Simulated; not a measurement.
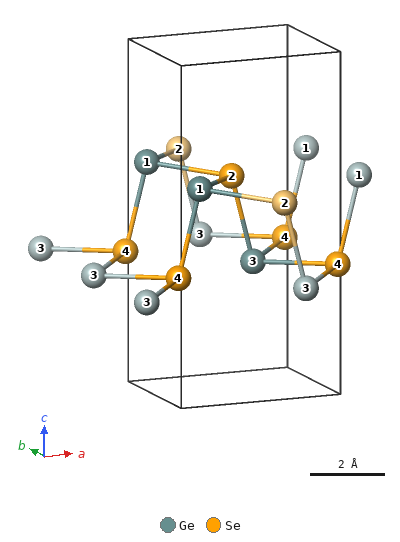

Fig. 1: The structure as given in the input (ball-and-stick view of the cell of the calculation, with the vacuum cut short, seen slightly off an axis; neighbours outside the cell are drawn fainter; atoms are numbered from 1 in the order of the input). Near neighbours in the crystal (not all of them lie inside the picture): Ge has 3 Se at 2.53 to 2.56 Å; Se has 3 Ge at 2.53 to 2.56 Å.

# GeSe: Wannier-function calculation

GeSe (slab, 4 atoms in the cell), computed with maximally localised Wannier functions of r2SCAN bands, plane waves, PAW, no spin polarisation.

The geometry comes from this level: r2SCAN. It belongs to a series of runs on one base structure; here: anion p. Figures and captions count atoms from 1; the log counts them from 0 in places.

## Input file
```yaml
crystal:
  lattice:
    - [4.7269956386, 0.0, 0.0]
    - [0.0, 3.7666805693, 0.0]
    - [0.0, 0.0, 28.5898018004]
  atoms:
    - { symbol: Ge, position: [0.1173524665, 0.0, 0.3778433118] }
    - { symbol: Se, position: [0.4826475335, 0.5, 0.3723916099] }
    - { symbol: Ge, position: [0.6173524665, 0.5, 0.2867293261] }
    - { symbol: Se, position: [-0.0173524665, 0.0, 0.292181028] }
  periodic: [true, true, false]
kpoints:
  mp_grid: { grid: [4, 6, 1] }
  band_path:
    path: [[0, 0, 0], [0.5, 0, 0], [0.5, 0.5, 0], [0, 0.5, 0], [0, 0, 0]]
    npoints: 10
hamiltonian:
  xc: r2scan
scf:
  occupations: { method: fixed }
  n_extra_bands: 6
output:
  forces: false
  stress: false
  eigenvalues: true
  wannier:
    kmesh: [4, 4, 1]
    projections: [{ species: Se, l: p, shell: 4 }]
    minimise: true
    write_hr: true
    conv_tol: 1.0e-08
    max_iter: 3000
  write_density: true
  write_potential: true
  elf: true
  volumetric_format: npy
```

## File wannier.win
```
! dft wannier90 interface
! projections by site (counted from 0) and shell: 1 4P, 3 4P
! states of the run's bands (counted from 1): 25-30
! their least projectability: 0.2617
num_bands = 6
num_wann  = 6
num_iter  = 2000
conv_tol = 1e-8
conv_window = 5
guiding_centres = true
write_hr = true

begin unit_cell_cart
Ang
             4.7269956386                      0.0                      0.0
                      0.0             3.7666805693                      0.0
                      0.0                      0.0            28.5898018004
end unit_cell_cart

begin atoms_frac
Ge              0.1173524665                      0.0             0.3778433118
Se              0.4826475335                      0.5             0.3723916099
Ge              0.6173524665                      0.5             0.2867293261
Se             -0.0173524665                      0.0              0.292181028
end atoms_frac

mp_grid = 4 4 1
```

Hardware: 4 threads of Arm Neoverse V1, 24 GiB of memory available, shared host.

Launched with:
```bash
dft run input.yaml --threads 4 --pin off --max-ram 5529MiB --backend cpu --events-out ev --progress --plain --runs-dir out
```

## Output
```
scf.n_extra_bands = 6 over 30 filled bands (N_el = 60.0): the run solves 36 bands
Engine: dft, aarch64-unknown-linux-gnu
Pseudopotentials: kind: paw
Pseudopotential: Ge, paw, valence charge 14, recommended cutoff 500 eV (meta_gga), Ge.paw
Pseudopotential: Se, paw, valence charge 16, recommended cutoff 500 eV (meta_gga), Se.paw
Functional definition: r2SCAN
  parameter k0 = 0.174
  parameter k1 = 0.065
  parameter a1 = 4.9479
  exchange = r2scan_x(k0 = k0, k1 = k1, a1 = a1)
  correlation = r2scan_c
Crystal: 4 atoms, lattice volume = 509.044 Å³
Basis set: ecut = 500 eV, 12885 PW (Γ), exchange–correlation on 144×120×864 points (64 copies of the dense FFT grid, shifted against one another)
Bands: 36, of which v1, the nominal top of the filled ones, is band 30 counted from 1 (29 counted from 0)
Symmetry: 4 space group operations
Space group: Pmn21 (ITA 31), of the structure as read, at distance tolerance 8.0e-5 Å
k-points: 12 of 24 (time reversal used)
Non-local potential: Ge, projectors of the file, l = 0: 2, l = 1: 2, l = 2: 3, l = 3: 1
Non-local potential: Se, projectors of the file, l = 0: 2, l = 1: 2, l = 2: 3, l = 3: 1
PAW form: soft (Blöchl's): semilocal exchange-correlation on the pseudo side does not see the compensation charge
PAW frozen core: Ge, regenerated for the run's functional (the file was generated under x = pbe(κ = 0.804, μ = 0.2195149727645171), c = pbe(β = 0.06672455060314922))
PAW frozen core: Se, regenerated for the run's functional (the file was generated under x = pbe(κ = 0.804, μ = 0.2195149727645171), c = pbe(β = 0.06672455060314922))
PAW one-centre angular grid: Ge, 590 points (default); XC on 160 Gauss nodes
PAW one-centre angular grid: Se, 590 points (default); XC on 160 Gauss nodes
Initial density: superposition of atomic densities (neutral atoms: chi_scale 0, normalization atom), corrected by the library's trained network
Initial wavefunctions: pseudopotential atomic-orbital guess
Functional: x = r2scan, c = r2scan; τ floored in thin density (d = 2e-4 eV/Å³)
SCF iter   1: F=—  HF=-19562.625243 eV  |F-HF|=—  |Δ(HF+E_count)|=         —  Δρ=2.52e-3  dr2=2.76e-2  dr2_τ=7.55e-3  ethr=1.77e-3  ⟨swp⟩=6.2  Hψ=1575  notcnv=0  defer=47
preconditioner: auto → Resta (q_TF=auto, 1.910 Å⁻¹)  ε∞=1.6  [insulator: Δε(μ)=1.939 eV  Ē_g=9.525 eV  n_scr=60 (ndim 8)  ℏωp=7.4 eV  f_vac=0.772  ε∞_Penn≈1.6  vacuum switching on, ρ_ref=6.6e-3 e/Å³]
SCF iter   2: F=—  HF=-19562.634749 eV  |F-HF|=—  |Δ(HF+E_count)|=   9.51e-3  Δρ=9.28e-4  dr2=4.08e-3  dr2_τ=9.67e-5  ethr=4.60e-5  ⟨swp⟩=3.5  Hψ=1118  notcnv=0  defer=48
SCF iter   3: F=—  HF=-19562.636389 eV  |F-HF|=—  |Δ(HF+E_count)|=   1.64e-3  Δρ=4.13e-4  dr2=5.75e-4  dr2_τ=1.14e-5  ethr=6.80e-6  ⟨swp⟩=2.9  Hψ=681  notcnv=0  defer=48
SCF iter   4: F=—  HF=-19562.636932 eV  |F-HF|=—  |Δ(HF+E_count)|=   5.43e-4  Δρ=1.02e-4  dr2=5.33e-5  dr2_τ=1.50e-6  ethr=9.59e-7  ⟨swp⟩=3.0  Hψ=721  notcnv=0  defer=48
SCF iter   5: F=—  HF=-19562.637073 eV  |F-HF|=—  |Δ(HF+E_count)|=   1.41e-4  Δρ=3.41e-5  dr2=8.02e-6  dr2_τ=4.32e-7  ethr=8.88e-8  ⟨swp⟩=3.4  Hψ=914  notcnv=0  defer=48
SCF iter   6: F=—  HF=-19562.637078 eV  |F-HF|=—  |Δ(HF+E_count)|=   4.56e-6  Δρ=7.33e-6  dr2=3.83e-7  dr2_τ=1.55e-8  ethr=1.34e-8  ⟨swp⟩=2.8  Hψ=615  notcnv=0  defer=48
SCF iter   7: F=-19562.637079 eV  HF=-19562.637079 eV  |F-HF|=2.20e-7  |Δ(HF+E_count)|=   1.23e-6  Δρ=3.17e-6  dr2=5.25e-8  dr2_τ=1.22e-9  ethr=1.67e-10  ⟨swp⟩=17.0  Hψ=1988  notcnv=0
SCF 1 converged in 7 iterations: F = -19562.637079 eV  dr2 = 5.25e-8
  greatest PAW one-centre occupation: 1.000 electrons in one spin orbital (limit 2), on the Se atom at site 3 (counted from 0), in its partial waves of l = 2
```

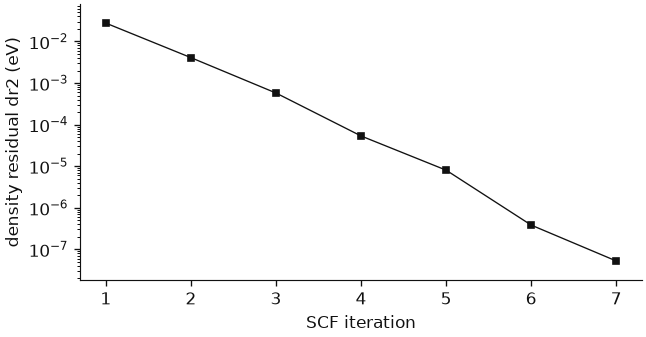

Fig. 2: Convergence of the self-consistent field: density residual dr2 against the SCF iteration. The residual falls at every step.

```
NSCF: frozen V_eff on 41 k-points
NSCF: frozen V_eff on 11 k-points
the Wannier pass solved 11 of the 16 points of its mesh, and has the states at the others by symmetry: states obtained by the crystal's operations at points that were solved too leave a residual of 7.30e-13 eV (read by the count's bands and the next), within 1.67e-5 eV
WARN: The output density's exchange-correlation potential varies sharply where the density is thin. Do not read a vacuum level from v_tot or v_xc, or from such a field of the output density. On a cell that repeats whose density bears no net charge and no dipole along the vacuum's axis use v_es (v_loc + v_h of the components); under efield.dipole_correction with no amplitude use v_es + v_field, which holds any external_charges[].barrier, or the levels of the report's work_function block, which leave it out; under a non-zero efield.amplitude the vacuum is tilted and has no level; on a cell that repeats and bears such a dipole with no correction it is tilted too, and efield.dipole_correction with no amplitude gives each side of its ramp a level where efield: is served; in a cell that repeats whose density bears a net charge (total_charge, or a fill off its count) it is curved and has none; of a slab under crystal.periodic whose density bears no net charge use v_es, which has a level on each side, short of where the two are joined; of another it falls or rises all the way out and has none; of a slab beside external_charges read slab_vacuum_level instead, which it has where they leave it neutral. The grid or the basis barely resolves most such structure, and the values can differ between equally converged runs; as a rule a tighter scf.convergence.dr2_threshold does not remove it. Where the density itself ripples (under the LDA too) a higher basis.ecutwfc lessens it. The files hold the spikes' plane waves up to the density's cutoff. Files: v_tot_of_output_density and the like, and their columns of v_z.tsv (output.write_potential); v_xc_of_output_density and the like, and their columns of v_comp_z.tsv (output.write_potential_components). Measured: with its Gaussian average of σ = 0.25 Å subtracted twice, the exchange-correlation potential is over 0.1 eV at 1001 of the grid points where the equally averaged density (valence and model cores) is under 1e-3 e/Å³, and 0.843 eV at the most among them, at an averaged density of 1.0e-3 e/Å³. The input density's (outcome.potential() and, of a run that writes arrays, v_tot and v_xc) is over 0.1 eV, so measured, at 1031 points of its own thin density, 0.889 eV at the most. See output.write_potential in the manual, Limitations
SCF converged after 7 iterations
Free energy (F): -19562.637079 eV
Harris-Foulkes:  -19562.637079 eV  (|F-HF|=2.20e-7)
Internal energy: -19562.637079 eV  (E = F + TS)
E sigma→0 (E₀):  -19562.637079 eV
Fermi energy:    -5.234957 eV
--- Per-component energies (eV) ---
  E_band       = -1879.142972
  E_kinetic    = 454.563056
  E_local      = -113151.467045  (includes V_loc(G=0)·N_el)
  E_nonlocal   = -359.146723
  E_hartree    = 55861.523920
  E_xc         = -332.946971
  E_vxc        = -345.251922  (∫ρ·V_xc dr)
  E_paw        = -7908.611654  (= ΣΔE_a)
  E_vpaw       = -219.482671  (= ΣTr[D̂ρ^β])
  E_aug_tail   = -0.000384  (compensation charges beyond the density's cutoff)
  E_vtau       = 18.601906  (kinetic-family band-sum trace: ∫τ·v_τ [+ j·A + Jᵃ·Aᵃ] dr)
  E_ewald      = 45879.149794
  E_core_change = -5.701072  (= ΣΔE_core)
  E_smearing   = -0.000000  (= −TS)
  E_closure    = -0.000000  (closes the sum)
  Σ components = -19562.637079   (vs F -19562.637079, Δ=0.00e0)
--- Band table (eV; the first three rows and the last of 12) ---
  k-point 0: bands = ["-53.3059", "-53.3057", "-53.3041", "-53.3038", "-53.2597", "-53.2594", "-53.2478", "-53.2477", "-53.2348", "-53.2344", "-29.9948", "-29.9908", "-29.9884", "-29.9883", "-29.9511", "-29.9436", "-29.9365", "-29.9335", "-29.9206", "-29.9169", "-19.6833", "-18.2238", "-13.0435", "-10.6356", "-9.3501", "-8.5483", "-7.8128", "-6.5771", "-6.4596", "-5.2350", "-3.2532", "-2.0210", "-1.6145 (-1.6144°)", "-0.8680 (-0.8680°)", "-0.1456", "0.1464"]
  k-point 1: bands = ["-53.3059", "-53.3057", "-53.3040", "-53.3037", "-53.2597", "-53.2594", "-53.2478", "-53.2477", "-53.2347", "-53.2344", "-29.9942", "-29.9926", "-29.9881", "-29.9863", "-29.9504", "-29.9439", "-29.9373", "-29.9349", "-29.9196", "-29.9164", "-19.4782", "-18.1200", "-13.1897", "-11.0641", "-9.1534", "-8.5557", "-8.1260", "-7.0760", "-6.2699", "-5.3646", "-3.0415", "-2.2352", "-1.0559 (-1.0558°)", "-1.0239 (-1.0239°)", "0.0848", "0.1036"]
  k-point 2: bands = ["-53.3060", "-53.3059", "-53.3036", "-53.3035", "-53.2596", "-53.2595", "-53.2479", "-53.2478", "-53.2345", "-53.2343", "-29.9961", "-29.9959", "-29.9844", "-29.9824", "-29.9486", "-29.9449", "-29.9387", "-29.9376", "-29.9173", "-29.9154", "-18.9261", "-17.9924", "-13.5019", "-12.2139", "-8.7386", "-8.6511", "-7.7171", "-7.3149", "-6.2114", "-5.8405", "-3.2930", "-2.5632", "-2.0827", "-1.9394", "-0.8826", "-0.0093"]
  k-point 11: bands = ["-53.3060", "-53.3060", "-53.3034", "-53.3034", "-53.2595", "-53.2595", "-53.2479", "-53.2479", "-53.2343", "-53.2343", "-29.9984", "-29.9984", "-29.9815", "-29.9815", "-29.9465", "-29.9465", "-29.9386", "-29.9386", "-29.9155", "-29.9155", "-18.1520", "-18.1520", "-13.0776", "-13.0776", "-9.3357", "-9.3357", "-8.7272", "-8.7272", "-6.3102", "-6.3102", "-1.5992", "-1.5992", "-0.3063", "-0.3063", "1.3090", "1.3090"]
  ° read free of the cell's end (the report's vacuum.weakly_bound_levels)
Wannier search: line search 1 of at most 3000: gauge-dependent spread (as the search counts it) 2.1091405 Å², largest recent change 7.6e-1 Å² and fall left 3.7e-3 Å² against conv_tol 1.0e-8 Å², 0 stops escaped
```

## File wannier.spreads.toml
```
omega_i_ang2 = 22.403352947576423
omega_d_ang2 = 0.05446395075365954
omega_od_ang2 = 1.3211449013313288
omega_total_ang2 = 23.77896179966141
least_projectability = 0.26172129270875505
b_vectors_match_mmn = true
n_iter = 20
converged = true
rejected_fitted_steps = 0

[[wannier]]
r = [0.10069583013422595, -0.0000000003765193615806319, 9.24152007810159]
spread = 3.9571180049125587

[[wannier]]
r = [2.464193649817118, 1.8833402843679632, 9.75847992158208]
spread = 3.957118005095907

[[wannier]]
r = [-0.6242191187851966, -0.5652090408300569, 8.3635175668339]
spread = 3.966181444960057

[[wannier]]
r = [-0.6242191243051463, 0.5652090422597628, 8.363517567168152]
spread = 3.966181445769479

[[wannier]]
r = [1.7392786985945474, 1.3181312433677292, 10.636482432873763]
spread = 3.9661814493446172

[[wannier]]
r = [1.7392786967058589, 2.448549326646708, 10.636482433169283]
spread = 3.9661814495788263

[[curvature_check]]
after_line_search = 10
omega_tilde_before_ang2 = 2.0828078170843765
krylov_steps = 24
lowest_ritz_value_ang2 = -1.376417968679398
residual_ang2 = 1.2273744475176258e-14
settled = true
first_negative_step = 3
curvature_along_ang2 = -1.3748433705333003
angle_rad = 0.9126308895949653
omega_tilde_after_ang2 = 1.4759105086803461
outcome = "escaped"

[[curvature_check]]
after_line_search = 20
omega_tilde_before_ang2 = 1.3756088520849883
krylov_steps = 25
lowest_ritz_value_ang2 = 1.5335476648161008
residual_ang2 = 7.662581853466135e-9
settled = true
outcome = "no-negative-curvature"
```

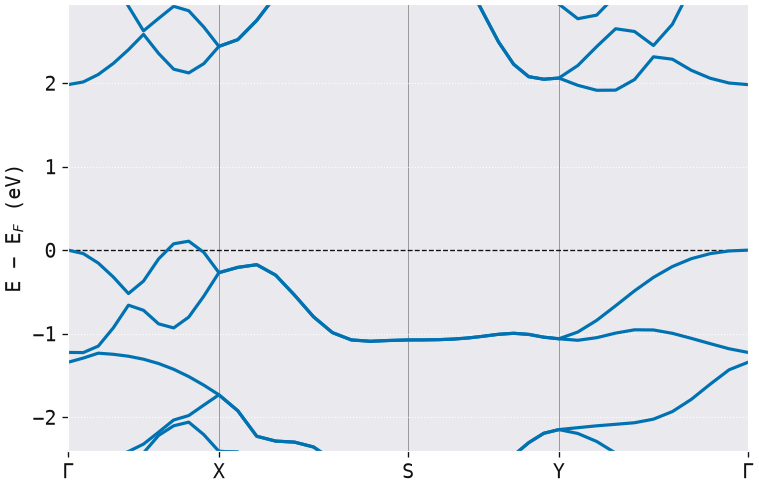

Fig. 3: Band structure along Γ–X–S–Y–Γ, with energies from the Fermi level.

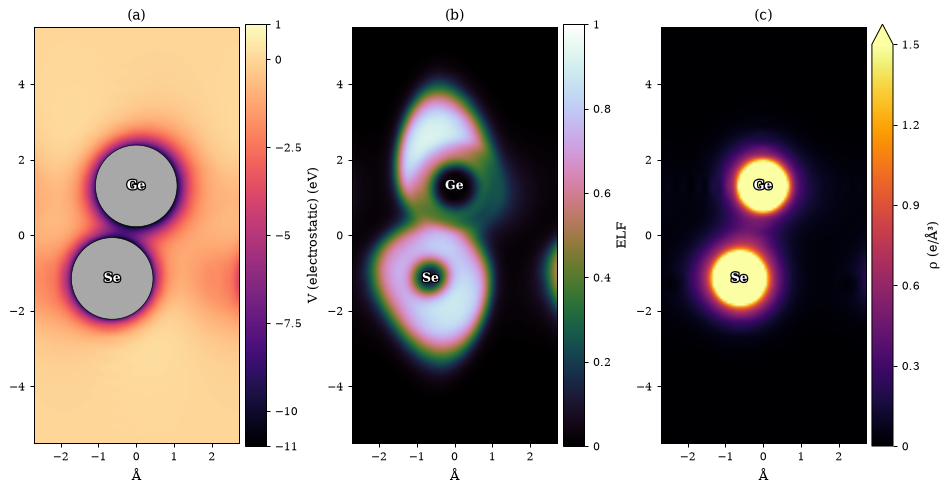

Fig. 4: (a) electrostatic potential energy of an electron; (b) ELF; (c) valence charge density (pseudo) on the (010) plane of the calculation cell, a cut from vacuum to vacuum. Grey discs, where drawn, cover atomic cores. The plane passes through Ge and Se nuclei. Ge–Se (2.53 Å): the density is about 0.47 e/Å³ at the midpoint; the ELF is about 0.70 at the midpoint. The density dies away to nearly zero in the vacuum. In a PAW calculation such maps are meaningful between the atoms, not at the nuclei.

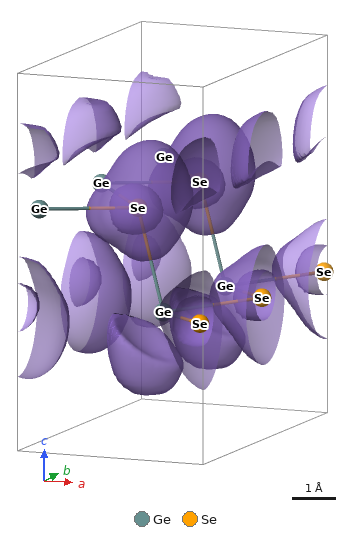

Fig. 5: Isosurface of the ELF at 0.7 (purple), seen slightly off an axis. Only the valence region is drawn (cores and ρ < 0.01 e/Å³ removed). Sticks mark near contacts. Counts are for one cell; the picture repeats the cell along the surface.  Values along the shortest contacts: Ge–Se (2.53 Å): the ELF is about 0.70 at the midpoint.

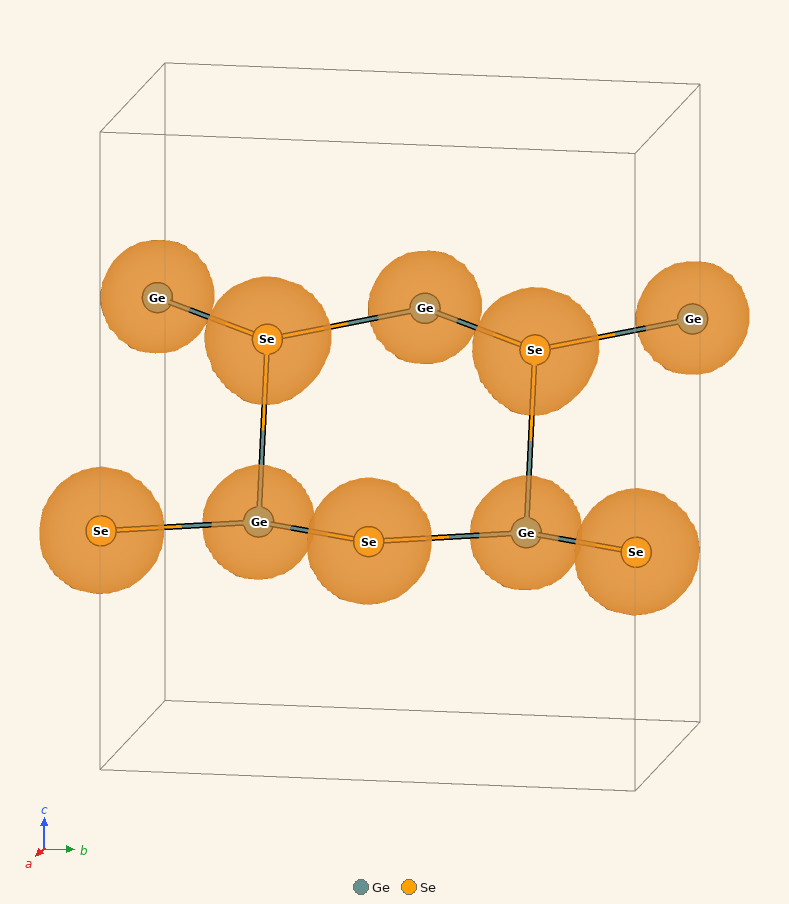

Fig. 6: Isosurface of the valence charge density (pseudo) at 0.8 e/Å³ (orange), seen slightly off an axis. Sticks mark near contacts. At this value the density breaks into separate islands; it holds about 75 % of the electrons treated as valence (semicore included). It is pinched off along the Ge–Se (2.53 Å) contacts. On the grid the lowest density along these lines, outside the cores, is 0.45 e/Å³ (Ge–Se, 2.53 Å).

## Summary

```json
{"quantity": "outcome", "value": "converged"}
{"quantity": "electrons treated", "value": "60"}
{"quantity": "free energy", "value": "−19562.6371 eV"}
{"quantity": "total spread of the Wannier functions", "value": "23.779 Å²"}
{"quantity": "Fermi energy", "value": "−5.235 eV"}
{"quantity": "gap on the k-point mesh", "value": "1.94 eV"}
{"quantity": "wall time", "value": "38 s (CPU time 2.5 min)"}
{"quantity": "peak memory", "value": "1.8 GiB"}
```

## Notes

Warnings of the run: the exchange-correlation potential is rough where the density is thin.
